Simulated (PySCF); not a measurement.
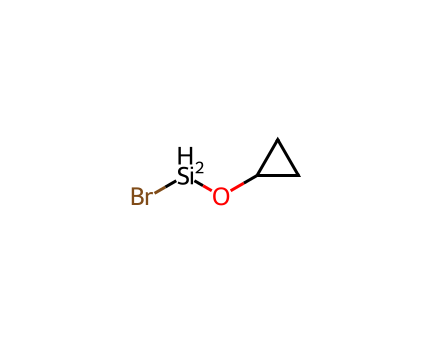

Figure drawn from computed geometries.

A structural formula.

> Give its SMILES.

Br[SiH2]OC1CC1

> What is the molecular formula?

C3H7BrOSi.

> An optimisation with PBE0-D3(BJ)/def2-SVP gave a structure of which point group?

C1. Other conformers may differ.

The PBE0-D3(BJ)/def2-SVP geometry optimisation behind this (13 atoms in its input) took 2.2 min of wall time on one thread (processor not recorded).
